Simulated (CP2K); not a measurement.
**C2H5AlO (SMILES [CH3][Al]1[CH2][O]1) at AM1**

What is the vertical electron affinity of C2H5AlO at AM1? 

Program for the calculation: CP2K 2026.2.

3 further runs of the same task are left out: 1 that didn't finish, 2 set aside as unsound or not needed.

### 1 The molecule

C2H5AlO has 9 atoms, charge 0, and is taken as a singlet. As SMILES, `[CH3][Al]1[CH2][O]1`. The shape is that of a PBE0-D4/def2-TZVP optimisation.

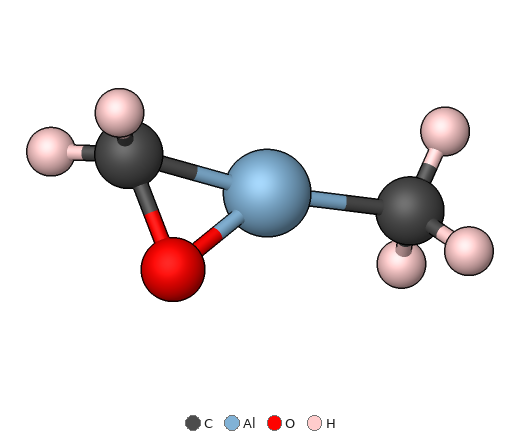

The structure, seen from a chosen angle (carbon dark grey, aluminium light blue, oxygen red, hydrogen pink).

### 2 Energy and gradient at AM1

molecule.xyz

```xyz
9

C     -0.670900     1.320200    -1.081500
Al     0.051300    -0.076700     0.044200
C      0.678700    -1.280200     1.349300
O      0.789300    -1.609500    -0.097900
H      0.039700     1.575000    -1.872100
H     -0.900200     2.226000    -0.517500
H     -1.591200     0.976800    -1.562100
H      0.038500    -1.980500     1.887700
H      1.653200    -1.197400     1.832800
```

job.inp

```
&GLOBAL
  PROJECT_NAME job
  RUN_TYPE ENERGY_FORCE
  PRINT_LEVEL MEDIUM
&END GLOBAL

&FORCE_EVAL
  METHOD QUICKSTEP
  &DFT
    &QS
      METHOD AM1
      EPS_DEFAULT 1.0E-10
      &SE
        &COULOMB
          CUTOFF [angstrom] 50
          RC_RANGE [angstrom] 0
        &END COULOMB
        &EXCHANGE
          CUTOFF [angstrom] 50
          RC_RANGE [angstrom] 0
        &END EXCHANGE
      &END SE
    &END QS
    &POISSON
      PERIODIC NONE
      POISSON_SOLVER ANALYTIC
    &END POISSON
    &SCF
      SCF_GUESS ATOMIC
      EPS_SCF 1.0E-06
      MAX_SCF 30
      &OT
        MINIMIZER DIIS
        PRECONDITIONER FULL_ALL
      &END OT
      &OUTER_SCF
        EPS_SCF 1.0E-06
        MAX_SCF 8
      &END OUTER_SCF
    &END SCF
    &PRINT
      &MOMENTS
        PERIODIC F
        REFERENCE COM
        MAX_MOMENT 1
      &END MOMENTS
      &MO_CUBES
        NLUMO 1
        NHOMO -1
        WRITE_CUBE F
      &END MO_CUBES
      &HIRSHFELD OFF
      &END HIRSHFELD
    &END PRINT
  &END DFT
  &SUBSYS
    &CELL
      ABC 15.2 16.2 15.8
      PERIODIC NONE
    &END CELL
    &TOPOLOGY
      COORD_FILE_NAME molecule.xyz
      COORD_FILE_FORMAT XYZ
      &CENTER_COORDINATES
      &END CENTER_COORDINATES
    &END TOPOLOGY
  &END SUBSYS
  &PRINT
    &FORCES ON
    &END FORCES
  &END PRINT
&END FORCE_EVAL
```

The run is started by

```
$ OMP_NUM_THREADS=1 cp2k.psmp job.inp > job.out
```

The program printed:

```text
CP2K| version string:                                       CP2K version 2026.2
[...]
 GLOBAL| Method name                                                        CP2K
[...]
 GLOBAL| Run type                                                   ENERGY_FORCE
[...]
                             - Atoms:                                          9
[...]
                             - Spherical basis functions:                     21
[...]
 Number of electrons:                                                         22
[...]
     1 OT DIIS     0.15E+00    0.0     0.47855979       -20.7782647114 -2.08E+01
[...]
    11 OT DIIS     0.15E+00    0.0     0.00000025       -25.4954359085 -5.93E-11
  *** SCF run converged in    11 steps ***
  Core-core repulsion energy [eV]:                           1142.69596306838775
  Core Hamiltonian energy [eV]:                             -1103.78740026334299
  Two-electron integral energy [eV]:                        -1465.34931180380249
  Electronic energy [eV]:                                   -1836.46205616524435
  Total energy [eV]:                                         -693.76609309685659
  Atomic reference energy [eV]:                               693.28155712568741
  Heat of formation [kcal/mol]:                               -11.17366582471000
[...]
 SE_DIPOLE| Moment [Debye]          1.03481111      -2.10177940      -0.05509268
 SE_DIPOLE| Derivative [a.u.]       0.00000000       0.00000000       0.00000000
 *** WARNING in qs_scf_post_se.F:140 :: Printing of MO cube files not ***
 *** implemented for Semi-Empirical method.                           ***
 ENERGY| Total FORCE_EVAL ( QS ) energy [hartree]            -25.495435908518342
 FORCES| Atomic forces [hartree/bohr]
 FORCES|   Atom     x               y               z               |f|
 FORCES|      1  1.85301260E-02 -3.60569872E-02  2.97011078E-02   5.02556235E-02
 FORCES|      2 -8.49630838E-03  1.74580720E-02  6.82509782E-03   2.05804153E-02
 FORCES|      3 -1.79930677E-02  3.26394535E-02 -6.64965365E-02   7.62290874E-02
 FORCES|      4  5.53195949E-03 -9.32630846E-03  3.01091400E-02   3.20022330E-02
 FORCES|      5  1.26459973E-02 -4.30957081E-04 -7.26351650E-03   1.45899158E-02
 FORCES|      6 -7.70258741E-04  8.53924174E-03  1.15882979E-02   1.44152904E-02
 FORCES|      7 -1.10361928E-02 -9.36465276E-03 -2.92245873E-03   1.47660095E-02
 FORCES|      8 -7.38185098E-03 -5.69193715E-03 -4.91193987E-04   9.33440646E-03
 FORCES|      9  8.96959581E-03  2.23407539E-03 -1.04993782E-03   9.30306999E-03
 FORCES| Sum     2.77555756E-17 -3.15719673E-16  6.38378239E-16
 FORCES| Total atomic force                                       7.12724393E-16
[...]
```

Run time: 1.6 s. Hardware: 1 thread of AMD EPYC 7R43 (Zen 3), shared host; peak memory 0.18 GiB.

### 3 The doublet anion

molecule.xyz is that of step 2.

gas.inp

```
&FORCE_EVAL
 METHOD QS
 &DFT
  CHARGE -1
  MULTIPLICITY 2
  SPIN_POLARIZED T
  &QS
   METHOD AM1
   EPS_DEFAULT 1.0E-10
   &SE
    &COULOMB
     CUTOFF [angstrom] 50
     RC_RANGE [angstrom] 0
    &END
    &EXCHANGE
     CUTOFF [angstrom] 50
     RC_RANGE [angstrom] 0
    &END
   &END
  &END
  # cluster boundary conditions
  &POISSON
   PERIODIC NONE
   POISSON_SOLVER ANALYTIC
  &END
  &SCF
   SCF_GUESS ATOMIC
   EPS_SCF 1.0E-06
   MAX_SCF 30
   &OT
    MINIMIZER CG
    PRECONDITIONER FULL_ALL
   &END
   &OUTER_SCF
    EPS_SCF 1.0E-06
    MAX_SCF 10
   &END
  &END
  &PRINT
   &MOMENTS
    PERIODIC F
    REFERENCE COM
    MAX_MOMENT 1
   &END
   &MO_CUBES
    NLUMO 5
    NHOMO -1
    WRITE_CUBE F
   &END
   &HIRSHFELD OFF
   &END
  &END
 &END
 # structure
 &SUBSYS
  # vacuum box
  &CELL
   ABC 15.2 16.2 15.8
   PERIODIC NONE
  &END
  &TOPOLOGY
   COORD_FILE_NAME molecule.xyz
   COORD_FILE_FORMAT XYZ
   &CENTER_COORDINATES
   &END
  &END
 &END
 # extra output
 &PRINT
  &FORCES ON
  &END
 &END
&END

&GLOBAL
 PROJECT_NAME gas
 RUN_TYPE ENERGY_FORCE
 PRINT_LEVEL MEDIUM
&END
```

The run is started by

```
$ OMP_NUM_THREADS=1 cp2k.psmp -i gas.inp > gas.out 2>&1
```

The program printed:

```text
CP2K| version string:                                       CP2K version 2026.2
[...]
 GLOBAL| Method name                                                        CP2K
[...]
 GLOBAL| Run type                                                   ENERGY_FORCE
[...]
                             - Atoms:                                          9
[...]
                             - Spherical basis functions:                     21
[...]
 Number of electrons:                                                         12
[...]
     1 OT CG       0.15E+00    0.0     0.21364072       -21.0485068296 -2.10E+01
[...]
    11 OT CG       0.14E+01    0.0     0.00000084       -25.5231685623 -9.05E-10
  *** SCF run converged in    11 steps ***
  Core-core repulsion energy [eV]:                           1142.69596306838775
  Core Hamiltonian energy [eV]:                             -1108.71714551555806
  Two-electron integral energy [eV]:                        -1456.99910907377648
  Electronic energy [eV]:                                   -1837.21670005244596
  Total energy [eV]:                                         -694.52073698405854
  Atomic reference energy [eV]:                               693.28155712568741
  Heat of formation [kcal/mol]:                               -28.57616866037603
[...]
 SE_DIPOLE| Moment [Debye]          0.18971995      -0.36243824      -0.07861921
 SE_DIPOLE| Derivative [a.u.]       0.00000000       0.00000000       0.00000000
 *** WARNING in qs_scf_post_se.F:140 :: Printing of MO cube files not ***
 *** implemented for Semi-Empirical method.                           ***
 ENERGY| Total FORCE_EVAL ( QS ) energy [hartree]            -25.523168562473607
 FORCES| Atomic forces [hartree/bohr]
 FORCES|   Atom     x               y               z               |f|
 FORCES|      1  1.56807050E-02 -3.22558432E-02  2.60276018E-02   4.43143316E-02
 FORCES|      2 -2.15061399E-02  4.59470263E-02  1.13416936E-02   5.19834328E-02
 FORCES|      3 -1.52719788E-02  2.58123890E-02 -8.09520528E-02   8.63292976E-02
 FORCES|      4  1.93563441E-02 -3.69712678E-02  4.32358077E-02   6.00905797E-02
 FORCES|      5  1.24580147E-02 -7.51115769E-04 -6.47535893E-03   1.40604615E-02
 FORCES|      6 -3.13577148E-04  7.72570777E-03  1.20408464E-02   1.43096777E-02
 FORCES|      7 -1.05426618E-02 -8.95423318E-03 -2.61236727E-03   1.40765930E-02
 FORCES|      8 -8.28316021E-03 -4.34024866E-03 -1.01681384E-03   9.40650902E-03
 FORCES|      9  8.42245396E-03  3.78758562E-03 -1.58935667E-03   9.37067714E-03
 FORCES| Sum    -5.55111512E-17  2.84494650E-16 -5.13478149E-16
 FORCES| Total atomic force                                       5.89642691E-16
[...]
```

Wall time 2.5 s (1 thread of AMD EPYC 7R43 (Zen 3), shared host); peak memory 0.18 GiB.

### 4 What came out

At AM1:

```
                                                  quantity           value
                             singlet C2H5AlO: total energy    -25.49544 Eh
                            singlet C2H5AlO: dipole moment          2.34 D
singlet C2H5AlO: heat of formation at this unrelaxed shape  -11.2 kcal/mol
                 singlet C2H5AlO: largest force on an atom      3.920 eV/Å
                               doublet anion: total energy    -25.52317 Eh
  doublet anion: heat of formation at this unrelaxed shape  -28.6 kcal/mol
                   doublet anion: largest force on an atom      4.439 eV/Å
         vertical electron affinity (to the doublet anion)        0.755 eV
```

In words: At fixed nuclei the extra electron is bound by 0.75 eV (72.8 kJ/mol). The largest force (singlet C2H5AlO) is 3.92 eV/Å: the shape isn't a stationary point for this species at this level. A minimal valence basis can't be trusted even for the sign of an electron affinity.
